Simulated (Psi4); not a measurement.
# Geometry relaxation of F2 (part 1 of 3)

F2, computed with PBE/cc-pVQZ, RKS (Psi4 1.11).

The geometry comes from this level: PBE0-D4/def2-TZVP.

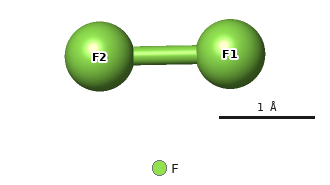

The input geometry (ball-and-stick view, seen at an oblique angle; atoms are numbered from 1 in the order of the input).

## Key numbers

| quantity | value |
| --- | --- |
| outcome | converged |
| total energy | −199.428447 hartree |
| basis functions | 110 |
| HOMO | −9.32 eV |
| LUMO | −5.67 eV |
| dipole moment | 0.00 D |
| hardware | 1 thread of Intel Xeon @ 2.50GHz (Skylake/Cascade Lake), 160 GiB of memory available, shared host |
| wall time | 1.7 min |
| peak memory | 0.64 GiB |

## Input file (job.dat)
```
memory 1600 mb

molecule {
  0 1
  F     -0.583900     0.212400    -0.295000
  F      0.583900    -0.212400     0.295000
  symmetry c1
}

set globals {
  basis                cc-pVQZ
  puream               true
  scf_type             pk
  dft_radial_points    99
  dft_spherical_points 590
  g_convergence        gau_tight
  geom_maxiter         50
}

result, w = optimize("pbe", return_wfn=True)
```

Launch command:
```bash
psi4 -n 1 job.dat job.out
```

## Log
```
Psi4 1.11 release

gradient() will perform analytic gradient computation.

   => Loading Basis Set <=

    Name: CC-PVQZ
    Role: ORBITAL
    Keyword: BASIS

         ---------------------------------------------------------
                                   SCF
                              RKS Reference
                        1 Threads,   1525 MiB Core
         ---------------------------------------------------------

  ==> Geometry <==

    Molecular point group: c1
    Full point group: D_inf_h

    Geometry (in Angstrom), charge = 0, multiplicity = 1:

       Center              X                  Y                   Z               Mass
    ------------   -----------------  -----------------  -----------------  -----------------
         F           -0.687806637072     0.000000000000     0.000000000000    18.998403162730
         F            0.687806637072    -0.000000000000    -0.000000000000    18.998403162730

  Running in c1 symmetry.

  Rotational constants: A = ************  B =      0.93781  C =      0.93781 [cm^-1]
  Rotational constants: A = ************  B =  28114.95415  C =  28114.95415 [MHz]
  Nuclear repulsion =   31.159450748216873

  Charge       = 0
  Multiplicity = 1
  Electrons    = 18
  Nalpha       = 9
  Nbeta        = 9

  ==> Algorithm <==

  SCF Algorithm Type is PK.
  DIIS enabled.
  MOM disabled.
  Fractional occupation disabled.
  Guess Type is SAD.
  Energy threshold   = 1.00e-08
  Density threshold  = 1.00e-08
  Integral threshold = 1.00e-12

  ==> Primary Basis <==

  Basis Set: CC-PVQZ
    Blend: CC-PVQZ
    Number of shells: 30
    Number of basis functions: 110
    Number of Cartesian functions: 140
    Spherical Harmonics?: true
    Max angular momentum: 4

  ==> DFT Potential <==

   => LibXC <=

    Version 7.1.2

   => Composite Functional: PBE <=

    PBE GGA Exchange-Correlation Functional

    Deriv               =              1
    GGA                 =           TRUE
    Meta                =          FALSE

    Exchange Hybrid     =          FALSE
    MP2 Hybrid          =          FALSE

   => Exchange Functionals <=

    1.0000     XC_GGA_X_PBE

   => Correlation Functionals <=

    1.0000     XC_GGA_C_PBE

   => LibXC Density Thresholds  <==

    XC_GGA_C_PBE:  1.00E-12
    XC_GGA_X_PBE:  1.00E-15

   => Molecular Quadrature <=

    Radial Scheme          =       TREUTLER
    Pruning Scheme         =           NONE
    Nuclear Scheme         =       TREUTLER

    Blocking Scheme        =         OCTREE
    BS radius alpha        =              1
    Pruning alpha          =              1
    Radial Points          =             99
    Spherical Points       =            590
    Total Points           =         111958
    Total Blocks           =            912
    Max Points             =            256
    Max Functions          =            110
    Weights Tolerance      =       1.00E-15

  ==> Integral Setup <==

  Using in-core PK algorithm.
   Calculation information:
      Number of atoms:                   2
      Number of AO shells:              30
      Number of primitives:             66
      Number of atomic orbitals:       140
      Number of basis functions:       110

      Integral cutoff                 1.00e-12
      Number of threads:                 1

  Performing in-core PK
  Using 37277130 doubles for integral storage.
  We computed 107940 shell quartets total.
  Whereas there are 108345 unique shell quartets.

  ==> DiskJK: Disk-Based J/K Matrices <==

    J tasked:                  Yes
    K tasked:                   No
    wK tasked:                  No
    Memory [MiB]:             1117
    Schwarz Cutoff:          1E-12

  Cached 8.3% of DFT collocation blocks in 0.027 [GiB].

  Minimum eigenvalue in the overlap matrix is 3.1625996348E-03.
  Reciprocal condition number of the overlap matrix is 7.8478699725E-04.
    Using symmetric orthogonalization.

  ==> Pre-Iterations <==

  SCF Guess: Superposition of Atomic Densities via on-the-fly atomic UHF (no occupation information).

   -------------------------
    Irrep   Nso     Nmo
   -------------------------
     A        110     110
   -------------------------
    Total     110     110
   -------------------------

  ==> Iterations <==

                        Total Energy        Delta E     RMS |[F,P]|

   @RKS iter SAD:  -199.23403025244582   -1.99234e+02   0.00000e+00
   @RKS iter   1:  -199.41545721253834   -1.81427e-01   2.17029e-03 ADIIS/DIIS
   @RKS iter   2:  -199.42047159208602   -5.01438e-03   1.56081e-03 ADIIS/DIIS
   @RKS iter   3:  -199.42721625137111   -6.74466e-03   2.86963e-04 ADIIS/DIIS
   @RKS iter   4:  -199.42744821047168   -2.31959e-04   8.64616e-05 DIIS
   @RKS iter   5:  -199.42747229969905   -2.40892e-05   7.98576e-07 DIIS
   @RKS iter   6:  -199.42747230193589   -2.23685e-09   5.40491e-08 DIIS
   @RKS iter   7:  -199.42747230194735   -1.14539e-11   2.31490e-09 DIIS
  Energy and wave function converged.

  ==> Post-Iterations <==

   Electrons on quadrature grid:
      Ntotal   =   17.9999999880 ; deviation = -1.198e-08

    Orbital Energies [Eh]
    ---------------------

    Doubly Occupied:

       1A    -24.352819     2A    -24.352785     3A     -1.260711
       4A     -1.001502     5A     -0.567360     6A     -0.474251
       7A     -0.474251     8A     -0.336231     9A     -0.336231

    Virtual:

      10A     -0.183250    11A      0.368487    12A      0.441987
      13A      0.441987    14A      0.471592    15A      0.551862
      16A      0.557292    17A      0.557292    18A      0.975069
      19A      1.130251    20A      1.130251    21A      1.138759
      22A      1.138759    23A      1.437134    24A      1.437134
      25A      1.711790    26A      1.840141    27A      1.885646
      28A      1.885646    29A      2.625324    30A      2.625324
      31A      2.656406    32A      2.847753    33A      2.847753
      34A      3.640904    35A      3.640904    36A      3.675047
      37A      3.720192    38A      3.720192    39A      3.770066
      40A      3.920456    41A      3.920456    42A      4.042371
      43A      4.099348    44A      4.099348    45A      4.273365
      46A      4.461371    47A      4.461371    48A      4.713034
      49A      4.713034    50A      4.863516    51A      4.863516
      52A      4.917918    53A      4.917918    54A      4.932409
      55A      4.932409    56A      4.942983    57A      5.695146
      58A      5.695146    59A      5.848776    60A      6.840272
      61A     10.584310    62A     10.595239    63A     10.595239
      64A     10.835918    65A     10.835918    66A     11.091217
      67A     11.091217    68A     11.190097    69A     11.190098
      70A     11.201955    71A     11.201957    72A     11.243216
      73A     11.243216    74A     11.551102    75A     11.551102
      76A     11.797863    77A     11.797863    78A     11.829144
      79A     11.829144    80A     12.176804    81A     12.284178
      82A     12.358608    83A     12.358608    84A     13.223814
      85A     14.146335    86A     14.146336    87A     14.252599
      88A     14.252599    89A     14.345800    90A     14.345800
      91A     14.359937    92A     14.359937    93A     14.599075
      94A     14.599075    95A     14.785488    96A     14.989548
      97A     15.414500    98A     15.414502    99A     15.512256
     100A     15.512256   101A     15.521726   102A     15.521728
     103A     15.551949   104A     15.551949   105A     15.677858
     106A     15.677858   107A     16.373713   108A     17.206323
     109A     50.331349   110A     52.617694

    Final Occupation by Irrep:
              A
    DOCC [     9 ]
    NA   [     9 ]
    NB   [     9 ]

  @RKS Final Energy:  -199.42747230194735

   => Energetics <=

    Nuclear Repulsion Energy =             31.1594507482168730
    One-Electron Energy =                -340.1753565932044694
    Two-Electron Energy =                 130.1825705177645887
    DFT Exchange-Correlation Energy =     -20.5941369747243712
    Empirical Dispersion Energy =           0.0000000000000000
    VV10 Nonlocal Energy =                  0.0000000000000000
    Total Energy =                       -199.4274723019473470

Computation Completed

Properties will be evaluated at   0.000000,   0.000000,   0.000000 [a0]

Properties computed using the SCF density matrix

 Multipole Moments:

 ------------------------------------------------------------------------------------
     Multipole            Electronic (a.u.)      Nuclear  (a.u.)        Total (a.u.)
 ------------------------------------------------------------------------------------

 L = 1.  Multiply by 2.5417464519 to convert [e a0] to [Debye]
 Dipole X            :          0.0000000            0.0000000            0.0000000
 Dipole Y            :          0.0000000            0.0000000            0.0000000
 Dipole Z            :          0.0000000            0.0000000            0.0000000
 Magnitude           :                                                    0.0000000

 ------------------------------------------------------------------------------------

	total time  =          8 seconds =       0.13 minutes

         ------------------------------------------------------------
                                   SCF GRAD
         ------------------------------------------------------------

  ==> Geometry <==

    Molecular point group: c1
    Full point group: D_inf_h

    Geometry (in Angstrom), charge = 0, multiplicity = 1:

       Center              X                  Y                   Z               Mass
    ------------   -----------------  -----------------  -----------------  -----------------
         F           -0.687806637072     0.000000000000     0.000000000000    18.998403162730
         F            0.687806637072    -0.000000000000    -0.000000000000    18.998403162730

  Nuclear repulsion =   31.159450748216873

  ==> Basis Set <==

  Basis Set: CC-PVQZ
    Blend: CC-PVQZ
    Number of shells: 30
    Number of basis functions: 110
    Number of Cartesian functions: 140
    Spherical Harmonics?: true
    Max angular momentum: 4

  ==> DirectJKGrad: Integral-Direct SCF Gradients <==

    Gradient:                    1
    J tasked:                  Yes
    K tasked:                   No
    wK tasked:                  No
    Integrals threads:           1
    Schwarz Cutoff:          1E-12

   => Molecular Quadrature <=

    Radial Scheme          =       TREUTLER
    Pruning Scheme         =           NONE
    Nuclear Scheme         =       TREUTLER

    Blocking Scheme        =         OCTREE
    BS radius alpha        =              1
    Pruning alpha          =              1
    Radial Points          =             99
    Spherical Points       =            590
    Total Points           =         111958
    Total Blocks           =            912
    Max Points             =            256
    Max Functions          =            110
    Weights Tolerance      =       1.00E-15

  -Total Gradient:
     Atom            X                  Y                   Z
    ------   -----------------  -----------------  -----------------
       1        0.028470151624     0.000000000000    -0.000000000000
       2       -0.028470151624    -0.000000000000     0.000000000000

	total time  =         14 seconds =       0.23 minutes

    			-----------------------------------------

    			 OPTKING 3.0: for geometry optimizations

    			        with contributions from

    			-----------------------------------------

	                            ===> Fragment 1 <==

	 Z (Atomic Numbers)          Masses                          Geom
	       9.000000            18.998403         -1.29976617  0.00000000  0.00000000
	       9.000000            18.998403          1.29976617 -0.00000000 -0.00000000

	 - Coordinate -           - BOHR/RAD -       - ANG/DEG -
	 R(1,2)           =         2.599532           1.375613

	        --- Internal Coordinate Step in ANG or DEG, aJ/ANG or AJ/DEG ---
	-------------------------------------------------------------------------------
	           Coordinate      Previous         Force          Change          New
	           ----------      --------        ------          ------        ------
	               R(1,2)       1.37561        0.23456        0.03009       1.40570
	-------------------------------------------------------------------------------

	                                 ==> Convergence Check <==

	Measures of convergence in internal coordinates in au.

	Criteria marked as inactive (o), active & met (*), and active & unmet ( ).

	----------------------------------------------------------------------------------------------~
	   Step    Total Energy     Delta E     Max Force     RMS Force      Max Disp      RMS Disp   ~
	----------------------------------------------------------------------------------------------~
	  Convergence Criteria              o    1.50e-05 *    1.00e-05 *    6.00e-05 *    4.00e-05 *~
	----------------------------------------------------------------------------------------------~
	     1    -199.42747230   -1.99e+02 o    2.85e-02      2.85e-02      5.69e-02      5.69e-02    ~
	----------------------------------------------------------------------------------------------

Next Geometry in Ang
	Fragment 1 (Ang)

	    F  -0.7028498757   0.0000000000   0.0000000000
	    F   0.7028498757  -0.0000000000  -0.0000000000

    Structure for next step:
    Molecular point group: c1
    Full point group: D_inf_h

    Geometry (in Angstrom), charge = 0, multiplicity = 1:

    F           -0.702849875655     0.000000000000     0.000000000000
    F            0.702849875655    -0.000000000000    -0.000000000000

gradient() will perform analytic gradient computation.

  ==> Geometry <==

    Molecular point group: c1
    Full point group: D_inf_h

    Geometry (in Angstrom), charge = 0, multiplicity = 1:

       Center              X                  Y                   Z               Mass
    ------------   -----------------  -----------------  -----------------  -----------------
         F           -0.702849875655     0.000000000000     0.000000000000    18.998403162730
         F            0.702849875655    -0.000000000000    -0.000000000000    18.998403162730

  Running in c1 symmetry.

  Rotational constants: A = ************  B =      0.89810  C =      0.89810 [cm^-1]
  Rotational constants: A = ************  B =  26924.33338  C =  26924.33338 [MHz]
  Nuclear repulsion =   30.492538697764708

  Charge       = 0
  Multiplicity = 1
  Electrons    = 18
  Nalpha       = 9
  Nbeta        = 9

  ==> Algorithm <==

  SCF Algorithm Type is PK.
  DIIS enabled.
  MOM disabled.
  Fractional occupation disabled.
  Guess Type is READ.
  Energy threshold   = 1.00e-08
  Density threshold  = 1.00e-08
  Integral threshold = 1.00e-12

   => Molecular Quadrature <=

    Radial Scheme          =       TREUTLER
    Pruning Scheme         =           NONE
    Nuclear Scheme         =       TREUTLER

    Blocking Scheme        =         OCTREE
    BS radius alpha        =              1
    Pruning alpha          =              1
    Radial Points          =             99
    Spherical Points       =            590
    Total Points           =         111960
    Total Blocks           =            906
    Max Points             =            256
    Max Functions          =            110
    Weights Tolerance      =       1.00E-15

   => Loading Basis Set <=

    Name: CC-PVQZ
    Role: ORBITAL
    Keyword: BASIS

  Reading orbitals from file scr/job.default.2454592.180.npy, no projection.

  ==> Integral Setup <==

  Using in-core PK algorithm.
   Calculation information:
      Number of atoms:                   2
      Number of AO shells:              30
      Number of primitives:             66
      Number of atomic orbitals:       140
      Number of basis functions:       110
```
